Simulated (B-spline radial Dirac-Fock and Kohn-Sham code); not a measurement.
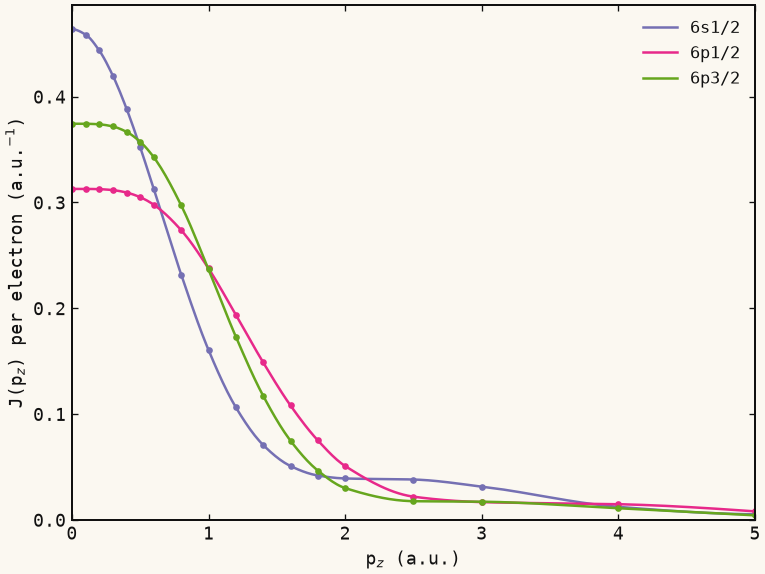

Compton profiles of the subshells 6s1/2, 6p1/2 and 6p3/2, per electron. Species: Md³⁺ in the configuration [Rn] 5f12. Level of theory: the impulse approximation on Dirac–Fock orbitals (average of configuration); calculated with a B-spline radial code. Open shells are averaged over j.

### Which of the subshells shown has the highest J(0), and what does that say?

6s1/2, J(0) = 0.464 a.u.⁻¹. J(0) is half the mean of 1/p, so of those shown it has the most weight at low momentum.

### Which of them has the largest mean momentum?

6p1/2, ⟨p⟩ = 2.80 a.u.
